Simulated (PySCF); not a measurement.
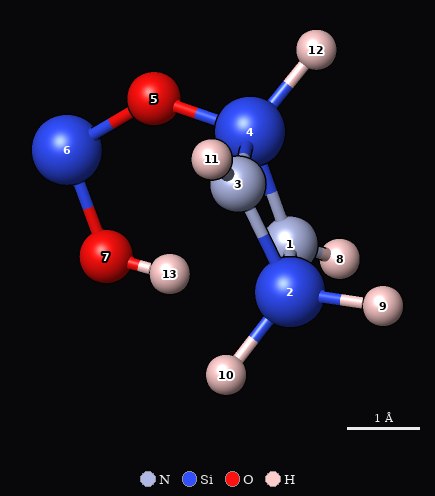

*The structure as given in the input (ball-and-stick view, seen at a tilt; atoms are numbered from 1 in the order of the input).*

Geometry relaxation of Si3N2H6O2

System: Si3N2H6O2, SMILES O[Si]O[SiH]1N[SiH2]N1.
Method: PBE0-D3(BJ)/def2-SVP geometry optimisation, gas phase (PySCF 2.14.0).

### Input
```
{"job": {"xc": "PBE0", "basis": "def2-SVP", "d3": "d3bj", "grid": 2, "kind": "geom", "shake": 0.01}, "charge": 0, "multiplicity": 1}
N     -0.285481     0.051185    -1.002771
Si     0.556753     1.521828    -0.567028
N     -0.032062     1.171139     1.022820
Si    -1.008046    -0.147128     0.573924
O     -0.670180    -1.560465     1.242654
Si     0.451747    -2.749232     1.045076
O      1.166224    -2.386387    -0.357695
H     -0.710204    -0.115298    -1.902615
H      0.022749     2.772214    -1.096531
H      1.997024     1.344598    -0.742329
H      0.120752     1.632288     1.918026
H     -2.473319     0.003201     0.693108
H      0.874252    -1.555314    -0.819234
```

The first line tells a small driver script what to run in PySCF; the rest is the geometry in Å.

Hardware: 1 CPU thread, shared host.

Run as:
```bash
OMP_NUM_THREADS=1 python <driver script> task.json out
```

### Output
```
step   0  E = -1131.11599181  max force = 0.033981
step   1  E = -1131.12539692  max force = 0.008451
step   2  E = -1131.12504884  max force = 0.004677
step   3  E = -1131.12582437  max force = 0.003429
step   4  E = -1131.12606949  max force = 0.002748
step   5  E = -1131.12604162  max force = 0.005174
step   6  E = -1131.12621141  max force = 0.000864
step   7  E = -1131.12621992  max force = 0.000856
step   8  E = -1131.12622793  max force = 0.000376
optimisation converged
```

### Trajectory as extended XYZ (Å, eV, eV/Å), 8 of the 9 frames kept, from step=0 to step=8
```
13
Properties=species:S:1:pos:R:3:forces:R:3 step=0 energy=-30779.23389
N    -0.2855    0.0512   -1.0028   -0.1983  -0.3441  -1.2490
Si    0.5567    1.5218   -0.5670   -0.2019  -0.7180   0.5827
N    -0.0321    1.1711    1.0228    0.5049   1.2131   1.6804
Si   -1.0080   -0.1471    0.5739   -0.8959   1.1106  -0.6490
O    -0.6702   -1.5605    1.2427   -0.4867  -0.6308   0.9041
Si    0.4517   -2.7492    1.0451    0.4826  -1.7474   1.2420
O     1.1662   -2.3864   -0.3577    0.4238   0.9515  -1.5103
H    -0.7102   -0.1153   -1.9026   -0.1428  -0.1840  -0.2152
H     0.0227    2.7722   -1.0965   -0.0175   0.5549  -0.4681
H     1.9970    1.3446   -0.7423    0.6262   0.3136  -0.1782
H     0.1207    1.6323    1.9180   -0.0494  -0.1933  -0.3163
H    -2.4733    0.0032    0.6931   -0.1519   0.1014  -0.0672
H     0.8742   -1.5553   -0.8192    0.1068  -0.4274   0.2440
13
Properties=species:S:1:pos:R:3:forces:R:3 step=1 energy=-30779.48981
N    -0.2745    0.0037   -1.0198    0.1999   0.1657   0.3315
Si    0.6563    1.4220   -0.5119   -0.0093   0.3635  -0.3079
N    -0.0029    1.1854    1.0877    0.1229  -0.0955  -0.4345
Si   -0.9907   -0.1487    0.5901   -0.1862  -0.3269   0.0829
O    -0.6382   -1.6059    1.2903    0.0052  -0.0811   0.1196
Si    0.5234   -2.8416    1.0988   -0.0809   0.3043  -0.2407
O     1.2164   -2.3828   -0.3428    0.0911  -0.2822   0.2653
H    -0.7209   -0.1397   -1.9176   -0.0188   0.0179  -0.0152
H     0.2467    2.6771   -1.2255   -0.0388  -0.0653   0.0778
H     2.1428    1.3518   -0.6620   -0.0312  -0.1638   0.1135
H     0.2400    1.5671    1.9862    0.0330   0.0350   0.1712
H    -2.4588    0.0423    0.6836    0.0033  -0.0330  -0.0081
H     0.8482   -1.5742   -0.7512   -0.0903   0.1614  -0.1552
13
Properties=species:S:1:pos:R:3:forces:R:3 step=2 energy=-30779.48034
N    -0.2377    0.0229   -0.9910   -0.0685  -0.1390  -0.2405
Si    0.6603    1.4619   -0.5049   -0.0465   0.0714  -0.0950
N    -0.0169    1.2076    1.0808    0.1224   0.1277   0.1623
Si   -0.9851   -0.1472    0.5985    0.0596  -0.0364  -0.0403
O    -0.6150   -1.5896    1.3151    0.0305  -0.1043   0.0322
Si    0.5654   -2.8019    1.1262   -0.0062   0.0888  -0.0374
O     1.1917   -2.4520   -0.3722   -0.2194  -0.0267  -0.0440
H    -0.6681   -0.1356   -1.8945   -0.0432   0.0380  -0.0273
H     0.2317    2.7020   -1.2242   -0.0245  -0.0104   0.0223
H     2.1481    1.3962   -0.6209   -0.0044  -0.0870   0.0658
H     0.2104    1.5950    1.9854   -0.0155  -0.0074   0.0138
H    -2.4575    0.0148    0.6700   -0.0034  -0.0245  -0.0019
H     0.7606   -1.7174   -0.8624    0.2192   0.1099   0.1898
13
Properties=species:S:1:pos:R:3:forces:R:3 step=3 energy=-30779.50144
N    -0.2549    0.0164   -0.9992   -0.0227  -0.1039  -0.1763
Si    0.6588    1.4459   -0.5125   -0.0470   0.0989  -0.0685
N    -0.0081    1.1942    1.0783    0.0922   0.0789   0.1290
Si   -0.9924   -0.1517    0.5968    0.0455  -0.0085  -0.0171
O    -0.6316   -1.5986    1.3082   -0.0155  -0.0477   0.0450
Si    0.5439   -2.8111    1.1102    0.0228   0.0243  -0.0250
O     1.2091   -2.4126   -0.3570   -0.1067  -0.0238  -0.0108
H    -0.6928   -0.1349   -1.9009   -0.0251   0.0178  -0.0027
H     0.2356    2.6914   -1.2242   -0.0174  -0.0019   0.0146
H     2.1449    1.3628   -0.6356   -0.0012  -0.0809   0.0530
H     0.2283    1.5763    1.9837   -0.0193  -0.0207  -0.0192
H    -2.4629    0.0219    0.6778   -0.0017  -0.0189  -0.0059
H     0.8101   -1.6434   -0.8197    0.0960   0.0864   0.0839
13
Properties=species:S:1:pos:R:3:forces:R:3 step=5 energy=-30779.50736
N    -0.2897    0.0177   -1.0147    0.0221  -0.0406  -0.0482
Si    0.6490    1.4325   -0.5264   -0.0734  -0.0115   0.0220
N     0.0063    1.1694    1.0723   -0.0029   0.0306   0.1233
Si   -1.0075   -0.1590    0.5935    0.0894   0.0654  -0.0775
O    -0.6626   -1.6140    1.2971    0.0243  -0.0204  -0.0263
Si    0.5147   -2.8211    1.0798    0.0061  -0.0839   0.0861
O     1.2583   -2.3592   -0.3265   -0.0805   0.2660  -0.0977
H    -0.7440   -0.1191   -1.9108    0.0051  -0.0292   0.0074
H     0.2351    2.6918   -1.2150    0.0118   0.0173  -0.0060
H     2.1303    1.2998   -0.6546    0.0115  -0.0121  -0.0014
H     0.2599    1.5323    1.9807   -0.0037  -0.0029  -0.0180
H    -2.4748    0.0295    0.6918   -0.0070  -0.0012  -0.0079
H     0.9128   -1.5441   -0.7613   -0.0029  -0.1775   0.0441
13
Properties=species:S:1:pos:R:3:forces:R:3 step=6 energy=-30779.51198
N    -0.2776    0.0127   -1.0140    0.0139  -0.0066   0.0086
Si    0.6505    1.4342   -0.5214   -0.0248   0.0159  -0.0022
N     0.0031    1.1747    1.0770   -0.0136  -0.0127   0.0077
Si   -0.9997   -0.1603    0.5930    0.0444   0.0162  -0.0192
O    -0.6503   -1.6124    1.3017   -0.0096  -0.0002   0.0039
Si    0.5323   -2.8152    1.0870    0.0135  -0.0201   0.0188
O     1.2390   -2.3552   -0.3396   -0.0176   0.0434  -0.0207
H    -0.7269   -0.1299   -1.9116   -0.0085  -0.0046   0.0096
H     0.2349    2.6904   -1.2161    0.0052   0.0039   0.0016
H     2.1337    1.3107   -0.6439    0.0006  -0.0170   0.0044
H     0.2505    1.5419    1.9849   -0.0004  -0.0017  -0.0046
H    -2.4686    0.0211    0.6843   -0.0034  -0.0025  -0.0085
H     0.8670   -1.5559   -0.7755    0.0002  -0.0140   0.0007
13
Properties=species:S:1:pos:R:3:forces:R:3 step=7 energy=-30779.51221
N    -0.2750    0.0087   -1.0107   -0.0051  -0.0026  -0.0440
Si    0.6508    1.4317   -0.5193   -0.0092   0.0109   0.0099
N     0.0002    1.1725    1.0778   -0.0071   0.0103   0.0279
Si   -0.9992   -0.1643    0.5944    0.0253   0.0081   0.0067
O    -0.6458   -1.6148    1.3041   -0.0302   0.0107   0.0178
Si    0.5447   -2.8085    1.0826    0.0275  -0.0083  -0.0177
O     1.2346   -2.3383   -0.3491    0.0136  -0.0304   0.0162
H    -0.7241   -0.1362   -1.9080   -0.0103   0.0000   0.0016
H     0.2377    2.6875   -1.2159    0.0027   0.0022   0.0003
H     2.1340    1.3051   -0.6376   -0.0014  -0.0103   0.0013
H     0.2459    1.5406    1.9859   -0.0005  -0.0009  -0.0053
H    -2.4689    0.0138    0.6817   -0.0001  -0.0040  -0.0054
H     0.8527   -1.5411   -0.7801   -0.0051   0.0143  -0.0093
13
Properties=species:S:1:pos:R:3:forces:R:3 step=8 energy=-30779.51243
N    -0.2769    0.0104   -1.0130    0.0060   0.0102   0.0081
Si    0.6476    1.4335   -0.5171    0.0041   0.0082  -0.0036
N    -0.0016    1.1722    1.0805   -0.0132  -0.0068  -0.0193
Si   -0.9980   -0.1657    0.5937    0.0029  -0.0097   0.0084
O    -0.6425   -1.6162    1.3031   -0.0096   0.0044   0.0059
Si    0.5520   -2.8072    1.0819    0.0102   0.0023  -0.0104
O     1.2386   -2.3384   -0.3518    0.0057  -0.0146   0.0076
H    -0.7279   -0.1335   -1.9096   -0.0082   0.0055   0.0049
H     0.2359    2.6909   -1.2117    0.0009   0.0003   0.0025
H     2.1308    1.3051   -0.6354   -0.0018  -0.0054   0.0007
H     0.2437    1.5391    1.9889    0.0031   0.0005   0.0022
H    -2.4681    0.0092    0.6806   -0.0003  -0.0034  -0.0029
H     0.8543   -1.5429   -0.7842    0.0002   0.0085  -0.0042
```

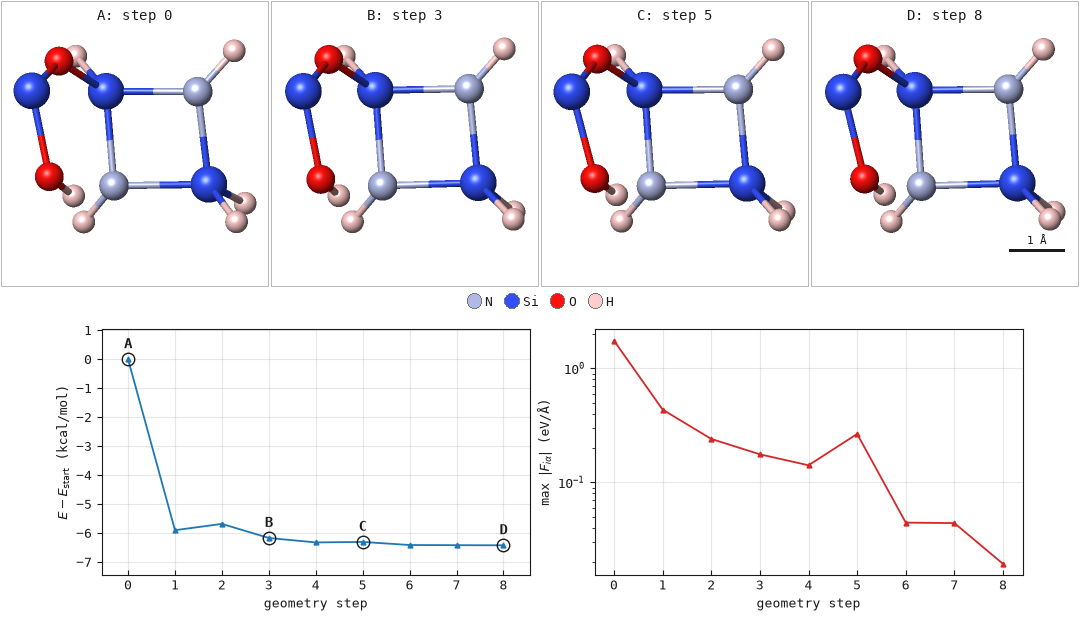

*Frames of the relaxation (ball-and-stick view, seen at a tilt) above the curves, on which the letters mark them (steps are counted from 0).*

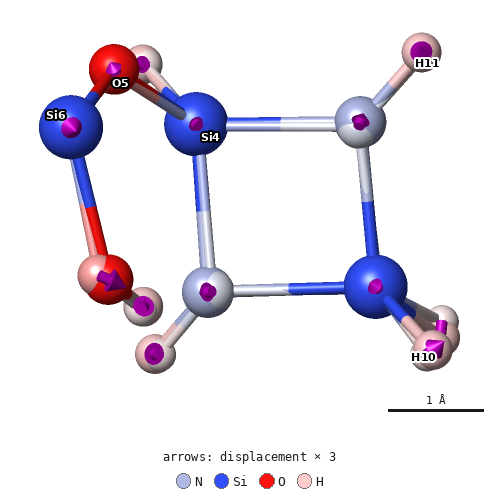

*Start (faint) and end (solid) with the displacements as pink arrows, magnified 3 times (ball-and-stick view, seen at a tilt). The two geometries are laid on each other by the best rigid fit.*

Over 8 geometry steps the energy falls by 6.42 kcal/mol. Largest force component: 1.7 eV/Å at the start, 0.019 eV/Å at the end. The atom that moves furthest after the best rigid fit is H9 (0.18 Å). Largest moves by element: H 0.18 Å, O 0.11 Å, Si 0.09 Å, N 0.07 Å. Distances before and after: O5–Si6 1.646 → 1.701 Å, Si4–O5 1.600 → 1.653 Å, Si6–O7 1.616 → 1.657 Å, N3–Si4 1.701 → 1.738 Å. Among the angles that change: H9–Si2–H10 114.9° → 108.0°, N1–Si2–H10 110.0° → 115.3°, N3–Si2–H9 112.5° → 116.7°. (Atoms are counted from 1 in the order of the input.)

### Results in brief

```json
{"quantity": "outcome", "value": "converged"}
{"quantity": "total energy", "value": "−1131.126228 hartree"}
{"quantity": "dipole moment", "value": "3.23 D"}
{"quantity": "point group", "value": "C1"}
{"quantity": "wall time", "value": "84 s"}
{"quantity": "peak memory", "value": "0.75 GiB"}
```

Hardware used: one thread of Intel Xeon 6975P-C. The machine was shared with other jobs.
